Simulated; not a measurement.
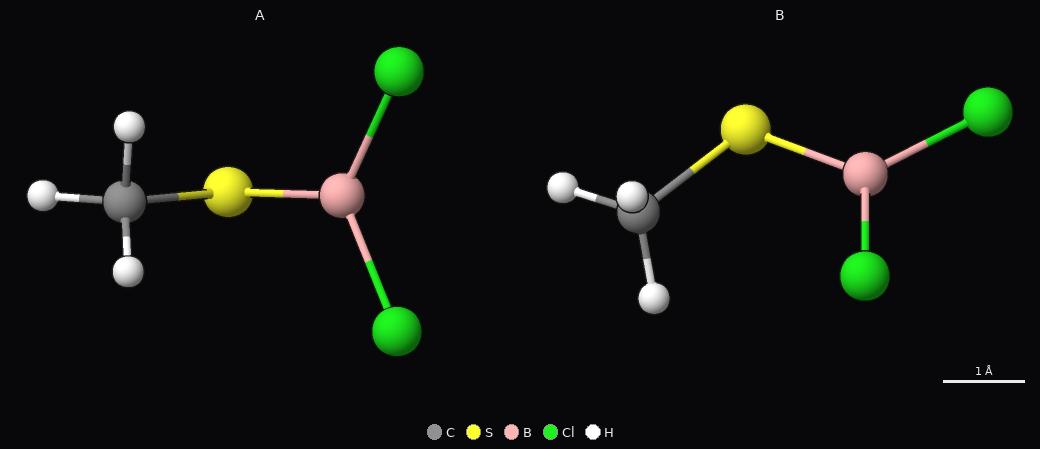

Two geometries of CH3BCl2S (coarse preliminary run), drawn at one scale. One is the start of a relaxation, the other its converged end. Style: ball-and-stick. Shown face on.

Level of theory: RKS PBE-D4/def2-SVP. (force threshold 0.03 eV/Å; at most 200 steps)

**Which geometry has the lower energy?**

Structure B is the relaxed one. The start comes from a force field. Over 13 accepted moves (14 points after the start) the energy falls by 1.099 eV. Largest force component: 2.9 eV/Å at the start, 0.018 eV/Å at the end. The line search rejected the trial step at point 3 of the run, counted from 0. The largest move after the best rigid fit is that of a Cl atom, 1.43 Å. By element the largest moves are Cl 1.43 Å, H 0.97 Å, S 0.95 Å, B 0.30 Å, C 0.15 Å. Some distances before and after: B–Cl 1.920 → 1.767 Å, B–S 1.877 → 1.792 Å, B–Cl 1.839 → 1.765 Å, C–H 1.169 → 1.106 Å. Bond angles that change, for instance: C–S–B 93.8° → 104.0°, H–C–H 104.8° → 109.8°, S–B–Cl 121.8° → 117.2°. Among other motions, groups turn about B–S by about 85°.

A run of the calculation behind this (8 atoms in its input) needed 16 s of wall time on 4 threads of Arm Neoverse V2. Launch command: `dft run in.yaml --threads 4 --pin off --events-out ev --progress --plain --max-ram 10444MiB`. The host was shared with other jobs. The program was a development build.
